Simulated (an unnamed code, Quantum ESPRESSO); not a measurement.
# Complex bands of SrTiO3, cubic perovskite type, lattice constant set to 3.881 Å, part 4 of 4

Wanted: the complex band structure of SrTiO3, cubic perovskite type, lattice constant set to 3.881 Å, as for a tunnel barrier.

Quantum ESPRESSO 7.5; plane-wave DFT, LDA, GBRV ultrasoft pseudopotentials; cross-check by the unnamed code with PAW datasets.

So far. Step 2 (SCF with pw.x): The run needed 11 iterations to bring the estimated error under 1e-09 Ry.

## 6. The same in the unnamed code

As a check, the same structure is run in the unnamed code.

Level of this step: plane-wave DFT, LDA, unnamed-code PAW (unnamed code).

input.yaml reads:

```yaml
crystal:
  lattice:
    - [3.881, 0.0, 0.0]
    - [0.0, 3.881, 0.0]
    - [0.0, 0.0, 3.881]
  atoms:
    - { symbol: Sr, position: [0.0, 0.0, 0.0] }
    - { symbol: O, position: [0.5, 0.5, 0.0] }
    - { symbol: Ti, position: [0.5, 0.5, 0.5] }
    - { symbol: O, position: [0.5, 0.0, 0.5] }
    - { symbol: O, position: [0.0, 0.5, 0.5] }
kpoints:
  mp_grid: { grid: [6, 6, 6] }
hamiltonian:
  xc: lda
scf:
  occupations: { method: fixed }
  convergence: { dr2_threshold: 1.0e-09 }
output:
  transmission:
    leads: [[0, 0]]
    kpoints: [[0, 0], [0.5, 0], [0.5, 0.5], [0.25, 0]]
    e_range: [-2.04, 4.93]
    de: 0.17
```

Started as:

```
dft run input.yaml --threads 2 --pin off --max-ram 4096MiB --backend cpu --events-out ev --progress --plain --runs-dir out
```

Numbers of over 12 decimals in the logs are rounded to 6 here.

What it wrote:

```text
Engine: dft, x86_64-unknown-linux-gnu
Pseudopotentials: kind: paw
Pseudopotential: Sr, paw, valence charge 10, recommended cutoff 420 eV (normal), Sr.paw
Pseudopotential: O, paw, valence charge 6, recommended cutoff 420 eV (normal), O.paw
Pseudopotential: Ti, paw, valence charge 12, recommended cutoff 420 eV (normal), Ti.paw
Functional definition: SPW92
  exchange = slater_x
  correlation = pw_c
Crystal: 5 atoms, lattice volume = 58.456 Å³
Basis set: ecut = 420 eV, 1189 PW (Γ)
Bands: 25, of which v1, the nominal top of the filled ones, is band 20 counted from 1 (19 counted from 0)
Symmetry: 48 space group operations
Space group: Pm-3m (ITA 221), of the structure as read, at distance tolerance 3.9e-5 Å
k-points: 20 of 216
Non-local potential: Sr, projectors of the file, l = 0: 3, l = 1: 2, l = 2: 2
Non-local potential: O, projectors of the file, l = 0: 2, l = 1: 2, l = 2: 1
Non-local potential: Ti, projectors of the file, l = 0: 3, l = 1: 2, l = 2: 3, l = 3: 1
PAW form: soft (Blöchl's): semilocal exchange-correlation on the pseudo side does not see the compensation charge
PAW frozen core: Sr, regenerated for the run's functional, and the local potential with it (the file was generated under x = pbe(κ = 0.804, μ = 0.219515), c = pbe(β = 0.066725))
PAW frozen core: O, regenerated for the run's functional, and the local potential with it (the file was generated under x = pbe(κ = 0.804, μ = 0.219515), c = pbe(β = 0.066725))
PAW frozen core: Ti, regenerated for the run's functional, and the local potential with it (the file was generated under x = pbe(κ = 0.804, μ = 0.219515), c = pbe(β = 0.066725))
PAW one-centre angular grid: Sr, 110 points (default); XC on 64 Gauss nodes
PAW one-centre angular grid: O, 110 points (default); XC on 64 Gauss nodes
PAW one-centre angular grid: Ti, 590 points (default); XC on 64 Gauss nodes
Initial density: superposition of atomic densities (neutral atoms: chi_scale 0, normalization atom), corrected by the library's trained network
Initial wavefunctions: pseudopotential atomic-orbital guess
Functional: x = slater, c = lda
SCF iter   1: F=—  HF=-7569.451051 eV  |F-HF|=—  |Δ(HF+E_count)|=         —  Δρ=1.92e-2  dr2=2.01e-1  ethr=1.77e-3  ⟨swp⟩=4.5  Hψ=2162  notcnv=0  defer=41
preconditioner: auto → Resta (q_TF=auto, 2.561 Å⁻¹)  ε∞=5.8  [insulator: Δε(μ)=1.558 eV  Ē_g=12.195 eV  n_scr=18 (ndim 8)  ℏωp=26.6 eV  f_vac=0.000  ε∞_Penn≈5.8]
SCF iter   2: F=—  HF=-7569.418025 eV  |F-HF|=—  |Δ(HF+E_count)|=   3.30e-2  Δρ=9.57e-3  dr2=4.09e-2  ethr=5.02e-4  ⟨swp⟩=2.0  Hψ=883  notcnv=0  defer=46
SCF iter   3: F=—  HF=-7569.410017 eV  |F-HF|=—  |Δ(HF+E_count)|=   8.01e-3  Δρ=2.97e-3  dr2=3.54e-3  ethr=1.02e-4  ⟨swp⟩=2.0  Hψ=718  notcnv=0  defer=45
SCF iter   4: F=—  HF=-7569.409073 eV  |F-HF|=—  |Δ(HF+E_count)|=   9.44e-4  Δρ=7.39e-4  dr2=1.75e-4  ethr=8.85e-6  ⟨swp⟩=2.1  Hψ=726  notcnv=0  defer=52
SCF iter   5: F=—  HF=-7569.409039 eV  |F-HF|=—  |Δ(HF+E_count)|=   3.40e-5  Δρ=9.40e-5  dr2=6.40e-6  ethr=4.38e-7  ⟨swp⟩=1.8  Hψ=655  notcnv=0  defer=40
SCF iter   6: F=—  HF=-7569.409033 eV  |F-HF|=—  |Δ(HF+E_count)|=   6.39e-6  Δρ=3.45e-5  dr2=4.81e-7  ethr=1.60e-8  ⟨swp⟩=2.0  Hψ=774  notcnv=0  defer=24
SCF iter   7: F=—  HF=-7569.409035 eV  |F-HF|=—  |Δ(HF+E_count)|=   2.47e-6  Δρ=4.52e-6  dr2=1.68e-8  ethr=1.20e-9  ⟨swp⟩=2.9  Hψ=942  notcnv=0  defer=22
SCF iter   8: F=-7569.409035 eV  HF=-7569.409035 eV  |F-HF|=4.97e-10  |Δ(HF+E_count)|=  1.66e-10  Δρ=1.15e-6  dr2=8.08e-10  ethr=2.50e-12  ⟨swp⟩=8.4  Hψ=2312  notcnv=0
SCF 1 converged in 8 iterations: F = -7569.409035 eV  dr2 = 8.08e-10
  greatest PAW one-centre occupation: 0.999 electrons in one spin orbital (limit 2), on the Ti atom at site 2 (counted from 0), in its partial waves of l = 0
transmission: 7 of 28 steps passed
transmission: 14 of 28 steps passed
transmission: 21 of 28 steps passed
transmission: 28 of 28 steps passed
SCF converged after 8 iterations
Free energy (F): -7569.409035 eV
Harris-Foulkes:  -7569.409035 eV  (|F-HF|=4.97e-10)
Internal energy: -7569.409035 eV  (E = F + TS)
E sigma→0 (E₀):  -7569.409035 eV
Fermi energy:    9.870431 eV
--- Per-component energies (eV) ---
  E_band       = -204.040877
  E_kinetic    = 1045.109887
  E_local      = -2365.488273  (includes V_loc(G=0)·N_el)
  E_nonlocal   = 361.654419
  E_hartree    = 822.198699
  E_xc         = -489.860709
  E_vxc        = -568.543320  (∫ρ·V_xc dr)
  E_paw        = -4034.759647  (= ΣΔE_a)
  E_vpaw       = -321.179291  (= ΣTr[D̂ρ^β])
  E_aug_tail   = 0.007715  (compensation charges beyond the density's cutoff)
  E_ewald      = -2909.181976
  E_core_change = 0.910850  (= ΣΔE_core)
  E_smearing   = -0.000000  (= −TS)
  E_closure    = 0.000000  (closes the sum)
  Σ components = -7569.409035   (vs F -7569.409035, Δ=0.00e0)
--- Band table (eV; the first three rows and the last of 20) ---
  k-point 0: bands = [... 16 lower, 8.6485, 9.5337, 9.5337, 9.5337, 11.6854, 11.6854, 11.6854, 14.3734, ... 1 higher]
  k-point 1: bands = [... 16 lower, 8.4020, 8.7527, 9.3777, 9.3777, 11.7291, 12.2970, 12.2970, 14.3868, ... 1 higher]
  k-point 2: bands = [... 16 lower, 7.7011, 7.9730, 9.2070, 9.2070, 11.8201, 13.2831, 13.2831, 14.3982, ... 1 higher]
  k-point 19: bands = [... 16 lower, 6.0505, 9.8704, 9.8704, 9.8704, 14.4426, 14.4426, 14.4426, 16.8339, ... 1 higher]
--- Transmission ---
  basis      : 137 plane waves across, 7 finite elements along
  points     : 4, as listed
  energies   : 42 from -2.040000 to 4.930000 eV about the Fermi level, 0.170000 eV apart; the leads are filled to 0.907494 eV, and channels, transmission and decay are at 0.850000 eV
  crystal 0  : Sr1O3Ti1, at the sites [0, 0], period 3.8810 Å: whole cells are its period
    offset         : up to 0.0000 Å between an atom of the period and one for which it stands
    channels       : 0.000000e0 a spin
    conductance    : none, the energies end too early or step too widely for 300 K: set another output.transmission.e_range or a lower de, or, where they end at an eighth of basis.ecutwfc, a higher one
    slowest decay  : 0.2414 /Å at (0.0000, 0.0000)
```

The job ended after 17 s (2 threads of Intel Xeon Platinum 8559C (Emerald Rapids), shared host; peak memory 0.49 GiB).

Numbers from this step:

* free energy: -7569.4090 eV
* gap by band count: 1.815 eV
* symmetry operations: 48
* slowest decay at the grid energy nearest mid-gap: 0.2414 Å⁻¹
* peak of the smallest κ at the zone centre: 0.2414 Å⁻¹
* peak of the smallest κ at (1/2, 0): 0.2791 Å⁻¹
* peak of the smallest κ at (1/2, 1/2): 0.3442 Å⁻¹
* peak of the smallest κ at (1/4, 0): 0.2678 Å⁻¹
* valence top, on the run's zero: 9.870 eV

K across = (0, 0) in the cell's reciprocal vectors; values within 0.0025 1/Å of each other count once, columns are sorted by size at each energy, a dash where no further value was kept. Im kz of the slowest decaying states against energy, zero at the highest filled level of the SCF mesh:

| energy (eV) | decay 1 (Å⁻¹) | decay 2 (Å⁻¹) | decay 3 (Å⁻¹) |
| --- | --- | --- | --- |
| -2.04 | 0.355 | 0.941 | 1.12 |
| -1.70 | 0.409 | 0.922 | 1.11 |
| -1.19 | 0.0745 | 0.0898 | 0.466 |
| -0.85 | 0.244 | 0.280 | 0.364 |
| -0.34 | 0.386 | 0.434 | 0.521 |
| 0.00 | 0.147 | 0.226 | 0.426 |
| 0.34 | 0.198 | 0.254 | 0.452 |
| 0.85 | 0.241 | 0.245 | 0.476 |
| 1.19 | 0.214 | 0.259 | 0.483 |
| 1.70 | 0.102 | 0.274 | 0.389 |
| 2.04 | 0.234 | 0.277 | 0.480 |
| 2.55 | 0.273 | 0.464 | 0.521 |
| 2.89 | 0.263 | 0.449 | 0.505 |
| 3.23 | 0.248 | 0.428 | 0.485 |
| 3.74 | 0.209 | 0.386 | 0.443 |
| 4.08 | 0.164 | 0.179 | 0.347 |
| 4.59 | 0.313 | 0.336 | 0.391 |
| 4.93 | 0.216 | 0.227 | 0.349 |

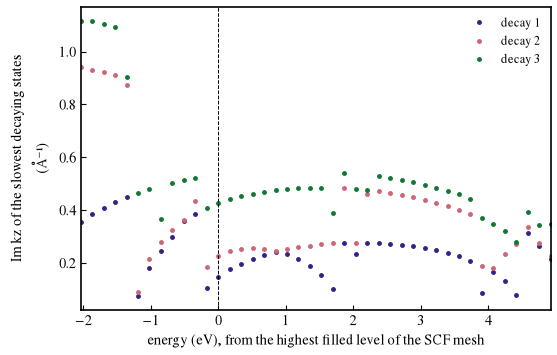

Im kz of the slowest decaying states, plotted against energy.

K across = (0, 0) in the cell's reciprocal vectors. Table of Re kz of states that move upwards by energy, zero at the highest filled level of the SCF mesh:

| energy (eV) | channel 1 (Å⁻¹) | channel 2 (Å⁻¹) | channel 3 (Å⁻¹) | channel 4 (Å⁻¹) |
| --- | --- | --- | --- | --- |
| -2.04 | -0.676 | -0.496 | -0.473 | -0.473 |
| -1.02 | -0.248 | - | - | - |
| 0.00 | - | - | - | - |
| 1.02 | - | - | - | - |
| 2.04 | 0.153 | 0.153 | - | - |
| 3.06 | 0.436 | 0.436 | - | - |
| 4.08 | - | - | - | - |

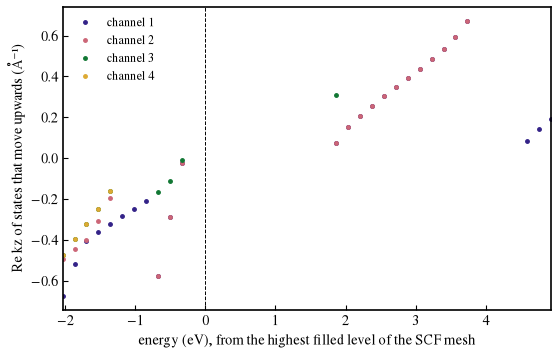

Re kz of states that move upwards, plotted against energy.

K across = (1/2, 0) in the cell's reciprocal vectors; values within 0.0025 1/Å of each other count once, columns are sorted by size at each energy, a dash where no further value was kept. Table of Im kz of the slowest decaying states by energy, zero at the highest filled level of the SCF mesh:

| energy (eV) | decay 1 (Å⁻¹) | decay 2 (Å⁻¹) | decay 3 (Å⁻¹) |
| --- | --- | --- | --- |
| -2.04 | 0.332 | 0.372 | 0.380 |
| -1.53 | 0.158 | 0.319 | 0.514 |
| -1.02 | 0.424 | 0.588 | 0.606 |
| -0.51 | 0.136 | 0.174 | 0.545 |
| 0.00 | 0.176 | 0.225 | 0.267 |
| 0.17 | 0.242 | 0.279 | 0.311 |
| 0.68 | 0.278 | 0.285 | 0.561 |
| 1.19 | 0.254 | 0.298 | 0.572 |
| 1.70 | 0.171 | 0.307 | 0.565 |
| 2.21 | 0.306 | 0.543 | 0.707 |
| 2.72 | 0.296 | 0.503 | 0.704 |
| 3.40 | 0.264 | 0.400 | 0.711 |
| 3.91 | 0.0796 | 0.216 | 0.276 |
| 4.42 | 0.103 | 0.156 | 0.283 |
| 4.93 | 0.337 | 0.377 | 0.470 |

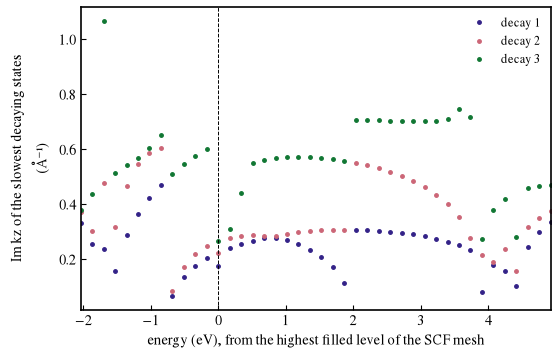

Im kz of the slowest decaying states, plotted against energy.

K across = (1/2, 1/2) in the cell's reciprocal vectors; values within 0.0025 1/Å of each other count once, columns are sorted by size at each energy, a dash where no further value was kept. Im kz of the slowest decaying states against energy, zero at the highest filled level of the SCF mesh:

| energy (eV) | decay 1 (Å⁻¹) | decay 2 (Å⁻¹) | decay 3 (Å⁻¹) |
| --- | --- | --- | --- |
| -2.040 | 0.186 | 0.558 | 1.08 |
| -1.530 | 0.116 | 0.607 | 1.09 |
| -1.020 | 0.213 | 0.647 | 1.03 |
| -0.510 | 0.265 | 0.679 | 0.803 |
| 0.000 | 0.0193 | 0.0667 | 0.299 |
| 0.510 | 0.306 | 0.322 | 0.729 |
| 1.020 | 0.336 | 0.413 | 0.748 |
| 1.530 | 0.343 | 0.483 | 0.763 |
| 2.040 | 0.344 | 0.532 | 0.776 |
| 2.550 | 0.338 | 0.567 | 0.787 |
| 3.060 | 0.326 | 0.590 | 0.618 |
| 3.570 | 0.307 | 0.384 | 0.606 |
| 4.080 | 0.278 | 0.458 | 0.618 |
| 4.420 | 0.251 | 0.625 | 0.793 |

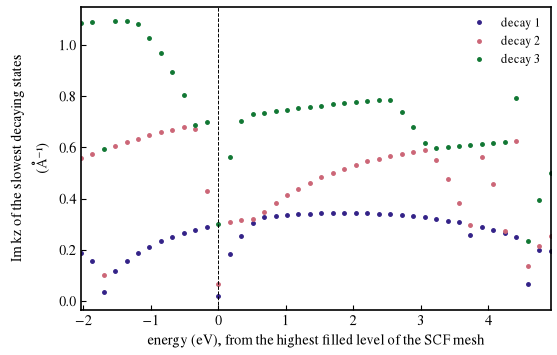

Im kz of the slowest decaying states, plotted against energy.

K across = (1/4, 0) in the cell's reciprocal vectors; values within 0.0025 1/Å of each other count once, columns are sorted by size at each energy, a dash where no further value was kept. Table of Im kz of the slowest decaying states by energy, zero at the highest filled level of the SCF mesh:

| energy (eV) | decay 1 (Å⁻¹) | decay 2 (Å⁻¹) | decay 3 (Å⁻¹) |
| --- | --- | --- | --- |
| -2.04 | 0.293 | 0.345 | 0.603 |
| -1.70 | 0.0236 | 0.247 | 0.362 |
| -1.19 | 0.033 | 0.404 | 0.451 |
| -0.85 | 0.441 | 0.499 | 0.532 |
| -0.34 | 0.145 | 0.188 | 0.366 |
| 0.00 | 0.206 | 0.249 | 0.422 |
| 0.34 | 0.243 | 0.270 | 0.448 |
| 0.85 | 0.263 | 0.277 | 0.461 |
| 1.19 | 0.235 | 0.291 | 0.458 |
| 1.70 | 0.140 | 0.303 | 0.438 |
| 2.04 | 0.306 | 0.412 | 0.688 |
| 2.55 | 0.310 | 0.340 | 0.685 |
| 2.89 | 0.200 | 0.356 | 0.392 |
| 3.23 | 0.255 | 0.410 | 0.595 |
| 3.74 | 0.225 | 0.431 | 0.626 |
| 4.08 | 0.135 | 0.181 | 0.183 |
| 4.59 | 0.296 | 0.318 | 0.401 |
| 4.93 | 0.351 | 0.368 | 0.375 |

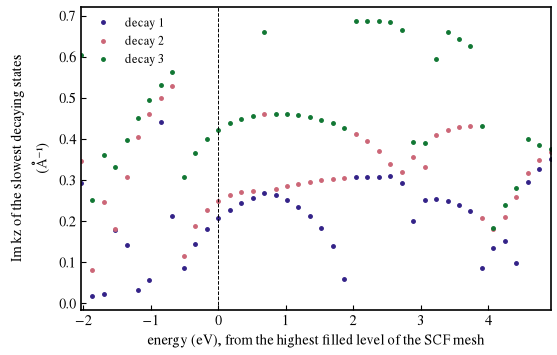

Im kz of the slowest decaying states, plotted against energy.

## 7. The arithmetic

T falls as exp(−2κd). With κ = 0.239 1/Å, 10 Å of barrier pass exp(−2 × 0.239 × 10) = 0.0085 of that channel, interfaces aside.

## 8. Results

| Item | Value |
| --- | --- |
| gap on the SCF mesh | 1.82 eV |
| smallest κ at mid-gap among the four k points, at the zone centre | 0.239 Å⁻¹ |
| peak of the smallest κ in the stop band at the zone centre | 0.242 Å⁻¹ |
| peak of the smallest κ in the stop band at (1/2, 0) | 0.279 Å⁻¹ |
| peak of the smallest κ in the stop band at (1/2, 1/2) | 0.345 Å⁻¹ |
| peak of the smallest κ in the stop band at (1/4, 0) | 0.268 Å⁻¹ |
| energy of the peak at the zone centre, over the highest filled level | 0.85 eV |
| peak at the zone centre by the unnamed code | 0.241 Å⁻¹ |

What this shows: With a gap of 1.82 eV on the mesh, the smallest κ at mid-gap among the four k points, at the zone centre is 0.239 Å⁻¹ (LDA, GBRV ultrasoft). For a barrier with the Fermi level at mid-gap the slowest state found, at the zone centre, loses a factor of ten in probability every 4.8 Å or so. Stop bands away from the zone centre are mostly wider than the gap, so their peaks can lie above the conduction bottom. At the zone centre pwcond's peak is 0.242 and the unnamed code's 0.241 1/Å, 0 % apart. A semilocal gap is too small, often by a third to a half and by more in narrow-gap crystals, so real barriers decay faster. Spin-orbit coupling is left out; depending on the atoms that carry the levels of interest, it can split and shift them by tens to hundreds of meV.

[Logs are printed without paths, hosts, clocks, repeated set-up lines and the standing remarks that a program may print on its own settings, such as how far it seeks lower states.]

[Hosts, paths, dates, database ids (printed as entryN), source tags and the programs' standing remarks are cut or masked in the printed files.]

[Maps of the electrostatic potential energy from the unnamed code leave out the sawtooth potential of an applied field or a dipole correction, so their vacuum need not be flat; planar profiles and work functions include it.]
